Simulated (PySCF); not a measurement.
# Run report: C2H6N2Si2, geometry relaxation

C2H6N2Si2, SMILES C#C[SiH]1N[SiH2]N1, computed with PBE0-D3(BJ)/def2-SVP geometry optimisation, gas phase (PySCF 2.14.0).

It belongs to a series of runs on one base structure; here: H on Si replaced by ethynyl.

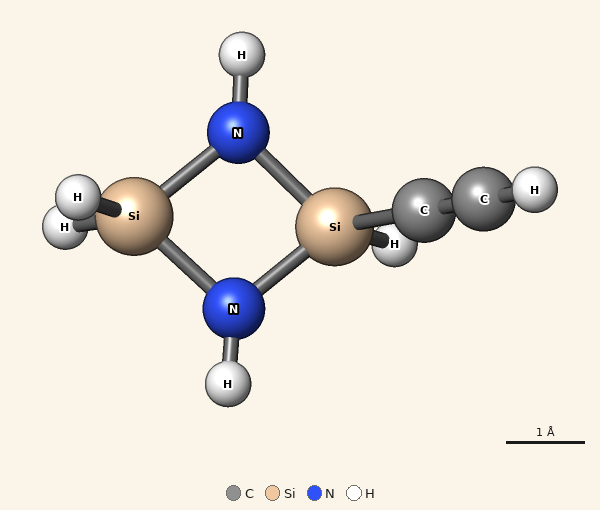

**Figure 1.** The structure as given in the input (ball-and-stick view, seen at a tilt). Bond lengths as drawn: C–C 1.23 Å, C–H 1.03 Å, C–Si 1.87 Å, H–N 0.99 to 1.01 Å, H–Si 1.46 to 1.47 Å and N–Si 1.70 to 1.75 Å.

The input:
```
{"job": {"xc": "PBE0", "basis": "def2-SVP", "d3": "d3bj", "grid": 1, "shake": 0.01, "kind": "geom"}, "charge": 0, "multiplicity": 1}
C      3.125150    -0.533230    -0.266790
C      1.999230    -0.030340    -0.322170
Si     0.302920     0.741490    -0.400260
N     -0.900760    -0.294360    -1.001220
Si    -1.841050    -0.429310     0.472890
N     -0.589800     0.626310     1.086530
H      4.075610    -0.936670    -0.226840
H      0.383530     2.082230    -0.992800
H     -1.077140    -0.706730    -1.879120
H     -3.157060     0.207200     0.437840
H     -1.862220    -1.763600     1.076710
H     -0.418720     1.008730     2.006180
```

The first line tells a small driver script what to run in PySCF; the rest is the geometry in Å.

Hardware: 1 CPU thread, shared host.

Command:
```bash
OMP_NUM_THREADS=1 python <driver script> task.json out
```

What the program printed:
```
step   0  E = -767.54223227  max force = 0.063714
step   1  E = -767.55001481  max force = 0.007783
step   2  E = -767.55047875  max force = 0.003653
step   3  E = -767.55075195  max force = 0.004048
step   4  E = -767.55087984  max force = 0.001403
step   5  E = -767.55092637  max force = 0.001091
step   6  E = -767.55094920  max force = 0.000680
step   7  E = -767.55095505  max force = 0.000360
optimisation converged
```

Trajectory as extended XYZ (Å, eV, eV/Å), 8 frames, from step=0 to step=7:
```
12
Properties=species:S:1:pos:R:3:forces:R:3 step=0 energy=-20885.88797
C     3.1252   -0.5332   -0.2668   -3.2763   1.5120  -0.1821
C     1.9992   -0.0303   -0.3222    1.1633  -0.3091  -0.0336
Si    0.3029    0.7415   -0.4003    0.4281  -0.4172   0.9475
N    -0.9008   -0.2944   -1.0012   -1.0268  -0.7045  -0.3512
Si   -1.8411   -0.4293    0.4729    1.5937   0.8836  -0.3396
N    -0.5898    0.6263    1.0865    0.1563   0.4987   1.0912
H     4.0756   -0.9367   -0.2268    1.7521  -0.8024   0.0938
H     0.3835    2.0822   -0.9928    0.2521   0.3368  -0.2136
H    -1.0771   -0.7067   -1.8791   -0.0659  -0.4522  -1.1780
H    -3.1571    0.2072    0.4378   -0.6980  -0.0116   0.0028
H    -1.8622   -1.7636    1.0767   -0.2818  -0.5276   0.2001
H    -0.4187    1.0087    2.0062    0.0032  -0.0065  -0.0373
12
Properties=species:S:1:pos:R:3:forces:R:3 step=1 energy=-20886.09974
C     3.1749   -0.3611   -0.3577    0.3313  -0.4002   0.1668
C     1.9986   -0.0543   -0.2991   -0.2417   0.3223  -0.1364
Si    0.2943    0.6566   -0.3444    0.1364  -0.0499  -0.0418
N    -0.9402   -0.3740   -1.0165   -0.0760   0.0794   0.2413
Si   -1.8459   -0.4218    0.4829    0.2347   0.0981   0.0174
N    -0.5915    0.6052    1.1515   -0.1087  -0.1753  -0.2591
H     4.1951   -0.7238   -0.3524   -0.2165   0.1774  -0.0647
H     0.4498    2.0053   -0.9642    0.0083  -0.0318  -0.0167
H    -1.1058   -0.7862   -1.9225    0.0853   0.0485   0.0104
H    -3.1996    0.2080    0.4389   -0.0828  -0.0637   0.0029
H    -1.9665   -1.7736    1.1082   -0.0857  -0.0258   0.0215
H    -0.4234    0.9918    2.0659    0.0155   0.0209   0.0584
12
Properties=species:S:1:pos:R:3:forces:R:3 step=2 energy=-20886.11237
C     3.1659   -0.3740   -0.3502   -0.1038  -0.1878   0.1269
C     1.9940   -0.0420   -0.3037    0.1109   0.1735  -0.1123
Si    0.2977    0.6688   -0.3493   -0.0062  -0.0297   0.0056
N    -0.9356   -0.3641   -1.0084   -0.1063  -0.0356  -0.0430
Si   -1.8405   -0.4261    0.4859    0.1446   0.0492   0.0199
N    -0.5912    0.6069    1.1427   -0.0355   0.0055   0.0679
H     4.1810   -0.7322   -0.3511    0.0063   0.0638  -0.0407
H     0.4485    2.0144   -0.9743    0.0088  -0.0070  -0.0117
H    -1.0917   -0.7733   -1.9165    0.0478   0.0115  -0.0277
H    -3.2079    0.1803    0.4450   -0.0247  -0.0426  -0.0012
H    -1.9578   -1.7802    1.1120   -0.0466   0.0000   0.0076
H    -0.4228    0.9938    2.0585    0.0048  -0.0009   0.0086
12
Properties=species:S:1:pos:R:3:forces:R:3 step=3 energy=-20886.11980
C     3.1503   -0.3917   -0.3379   -0.2082  -0.0401   0.0584
C     1.9892   -0.0224   -0.3110    0.1744   0.0754  -0.0608
Si    0.2954    0.6850   -0.3551   -0.0714  -0.0159   0.0217
N    -0.9333   -0.3555   -1.0106   -0.0614  -0.0181  -0.0539
Si   -1.8270   -0.4315    0.4891    0.0084  -0.0351   0.0028
N    -0.5896    0.6146    1.1410    0.0062   0.0630   0.0913
H     4.1621   -0.7489   -0.3443    0.1149  -0.0194  -0.0114
H     0.4383    2.0282   -0.9858    0.0041   0.0081   0.0000
H    -1.0776   -0.7606   -1.9225    0.0100  -0.0091  -0.0115
H    -3.2110    0.1408    0.4543    0.0183  -0.0002  -0.0071
H    -1.9361   -1.7876    1.1158    0.0054   0.0116  -0.0008
H    -0.4208    1.0017    2.0576   -0.0007  -0.0204  -0.0286
12
Properties=species:S:1:pos:R:3:forces:R:3 step=4 energy=-20886.12328
C     3.1360   -0.4053   -0.3259   -0.0722   0.0054   0.0025
C     1.9878    0.0010   -0.3201    0.0610   0.0392  -0.0198
Si    0.2896    0.7022   -0.3622   -0.0478  -0.0237   0.0274
N    -0.9339   -0.3481   -1.0146    0.0023   0.0129  -0.0435
Si   -1.8136   -0.4399    0.4916   -0.0621  -0.0659   0.0001
N    -0.5887    0.6223    1.1389    0.0161   0.0585   0.0289
H     4.1461   -0.7713   -0.3305    0.0527  -0.0283   0.0095
H     0.4212    2.0459   -0.9947    0.0008   0.0052   0.0073
H    -1.0707   -0.7508   -1.9288   -0.0115  -0.0210   0.0041
H    -3.2088    0.1050    0.4637    0.0233   0.0255  -0.0063
H    -1.9063   -1.7973    1.1183    0.0324   0.0075  -0.0020
H    -0.4189    1.0086    2.0551    0.0049  -0.0153  -0.0081
12
Properties=species:S:1:pos:R:3:forces:R:3 step=5 energy=-20886.12455
C     3.1275   -0.4082   -0.3201    0.0026   0.0103  -0.0132
C     1.9871    0.0189   -0.3271    0.0070   0.0156  -0.0036
Si    0.2842    0.7129   -0.3671   -0.0154  -0.0216   0.0198
N    -0.9344   -0.3450   -1.0184    0.0259   0.0291  -0.0168
Si   -1.8054   -0.4476    0.4923   -0.0561  -0.0460   0.0015
N    -0.5882    0.6262    1.1370    0.0032   0.0333  -0.0141
H     4.1345   -0.7863   -0.3170   -0.0006  -0.0130   0.0120
H     0.4068    2.0583   -0.9978   -0.0020   0.0029   0.0050
H    -1.0697   -0.7486   -1.9326   -0.0116  -0.0199   0.0107
H    -3.2043    0.0863    0.4693    0.0125   0.0201  -0.0017
H    -1.8813   -1.8058    1.1186    0.0272   0.0014  -0.0017
H    -0.4170    1.0110    2.0534    0.0074  -0.0123   0.0022
12
Properties=species:S:1:pos:R:3:forces:R:3 step=6 energy=-20886.12517
C     3.1215   -0.4050   -0.3172    0.0350   0.0035  -0.0111
C     1.9862    0.0351   -0.3331   -0.0229   0.0013   0.0029
Si    0.2793    0.7215   -0.3710    0.0097  -0.0131   0.0082
N    -0.9340   -0.3434   -1.0214    0.0192   0.0268  -0.0030
Si   -1.7993   -0.4556    0.4923   -0.0195  -0.0120   0.0020
N    -0.5886    0.6282    1.1348   -0.0119   0.0146  -0.0245
H     4.1243   -0.7957   -0.3041   -0.0214   0.0021   0.0060
H     0.3932    2.0689   -0.9988   -0.0035  -0.0001   0.0011
H    -1.0696   -0.7500   -1.9342   -0.0034  -0.0142   0.0094
H    -3.2000    0.0722    0.4741    0.0004   0.0040   0.0024
H    -1.8576   -1.8146    1.1177    0.0102  -0.0034  -0.0013
H    -0.4157    1.0107    2.0516    0.0080  -0.0095   0.0080
12
Properties=species:S:1:pos:R:3:forces:R:3 step=7 energy=-20886.12533
C     3.1200   -0.3995   -0.3171    0.0185   0.0028  -0.0043
C     1.9854    0.0427   -0.3351   -0.0139  -0.0051   0.0030
Si    0.2770    0.7250   -0.3722    0.0133  -0.0069   0.0025
N    -0.9331   -0.3432   -1.0225    0.0010   0.0181  -0.0009
Si   -1.7970   -0.4602    0.4920    0.0051   0.0017   0.0022
N    -0.5898    0.6285    1.1336   -0.0167   0.0119  -0.0139
H     4.1207   -0.7950   -0.2993   -0.0118   0.0052   0.0007
H     0.3865    2.0734   -0.9986   -0.0028  -0.0005  -0.0006
H    -1.0688   -0.7528   -1.9339    0.0033  -0.0098   0.0049
H    -3.1989    0.0644    0.4763   -0.0028  -0.0043   0.0025
H    -1.8462   -1.8199    1.1162    0.0000  -0.0037  -0.0012
H    -0.4160    1.0089    2.0512    0.0067  -0.0094   0.0052
```

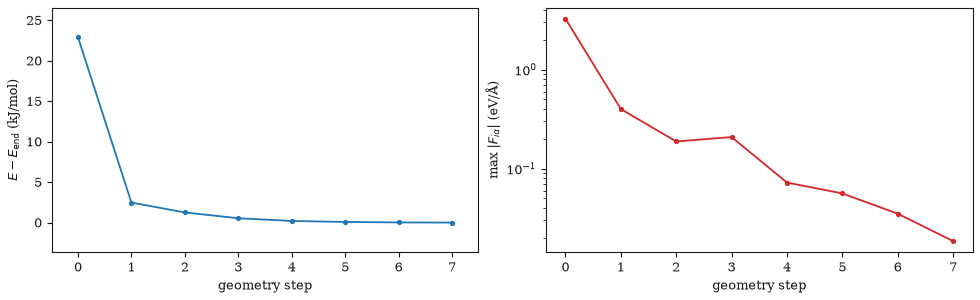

**Figure 2.** Progress of the relaxation, step by step (steps are counted from 0).

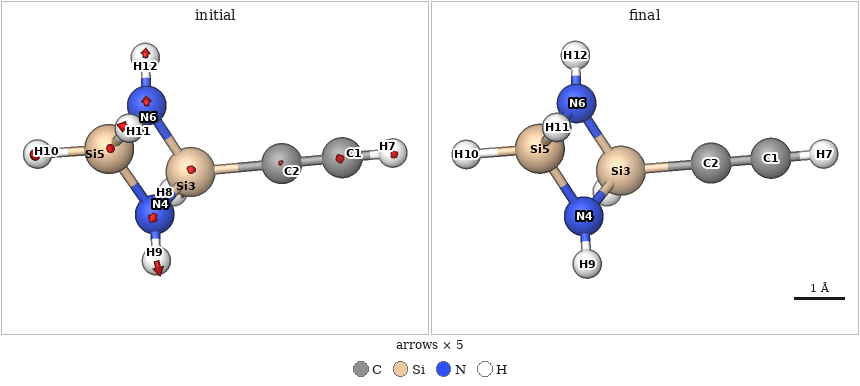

**Figure 3.** Before (left) and after (right) the relaxation, at one scale (ball-and-stick view, seen at a tilt). The red arrows give the displacements, magnified 5 times. The atom that moves furthest after the best rigid fit is H8 (0.083 Å). By element the largest moves are H 0.083 Å, N 0.049 Å, C 0.041 Å, Si 0.040 Å. Distances before and after: C1–H7 1.033 → 1.076 Å, Si3–N4 1.698 → 1.740 Å, Si5–H10 1.462 → 1.497 Å, C2–Si3 1.865 → 1.840 Å. Among the angles that change: H10–Si5–H11 113.2° → 107.0°, Si5–N4–H9 128.3° → 133.6°, C2–Si3–H8 110.2° → 106.0°. The energy falls by 22.9 kJ/mol in 7 geometry steps. Largest force component: 3.3 eV/Å at the start, 0.018 eV/Å at the end. (Atoms are counted from 1 in the order of the input.)

Key numbers:

| quantity | value |
| --- | --- |
| outcome | converged |
| total energy | −767.550955 hartree |
| dipole moment | 0.48 D |
| point group | Cs |
| wall time | 44 s |
| peak memory | 0.53 GiB |

Hardware used: one thread of Arm Neoverse V1. The machine was shared with other jobs.
